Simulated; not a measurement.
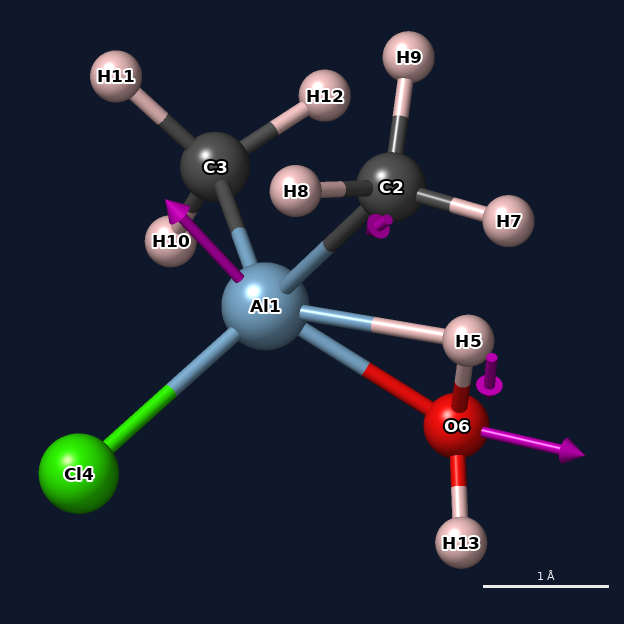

Arrows show the forces on the atoms, 0.7 Å of arrow for 1 eV/Å; forces under a tenth of the largest aren't drawn. Level of theory: PBE0-D4/def2-SVP.

Q: Along which bond is the force strongest?

A: Al1–O6, now 1.814 Å: the forces push its atoms apart, so a first step downhill lengthens it.

List the force components in the frame of the picture (x right, y up, z towards the viewer), in eV/Å.

```json
{"atom": "Al1", "Fx": "−0.86", "Fy": "0.92", "Fz": "0.46"}
{"atom": "C2", "Fx": "−0.25", "Fy": "−0.17", "Fz": "−0.35"}
{"atom": "C3", "Fx": "0.00", "Fy": "0.00", "Fz": "0.00"}
{"atom": "Cl4", "Fx": "0.00", "Fy": "0.01", "Fz": "0.00"}
{"atom": "H5", "Fx": "−0.04", "Fy": "−0.48", "Fz": "−0.61"}
{"atom": "O6", "Fx": "1.17", "Fy": "−0.27", "Fz": "0.51"}
{"atom": "H7", "Fx": "−0.02", "Fy": "0.00", "Fz": "−0.01"}
{"atom": "H8", "Fx": "0.01", "Fy": "0.00", "Fz": "−0.01"}
{"atom": "H9", "Fx": "0.00", "Fy": "−0.01", "Fz": "0.00"}
{"atom": "H10", "Fx": "0.00", "Fy": "0.00", "Fz": "0.00"}
{"atom": "H11", "Fx": "0.00", "Fy": "0.00", "Fz": "0.00"}
{"atom": "H12", "Fx": "0.00", "Fy": "0.00", "Fz": "0.00"}
{"atom": "H13", "Fx": "0.00", "Fy": "0.01", "Fz": "0.00"}
```

The PBE0-D4/def2-SVP run behind this (13 atoms in its input) needed 53 s on 8 threads of Arm Neoverse V1. Command: `dft run in.yaml --threads 8 --pin off --events-out ev --progress --plain --max-ram 19148MiB`. The host was shared, so the time is rough. The program was a development build.
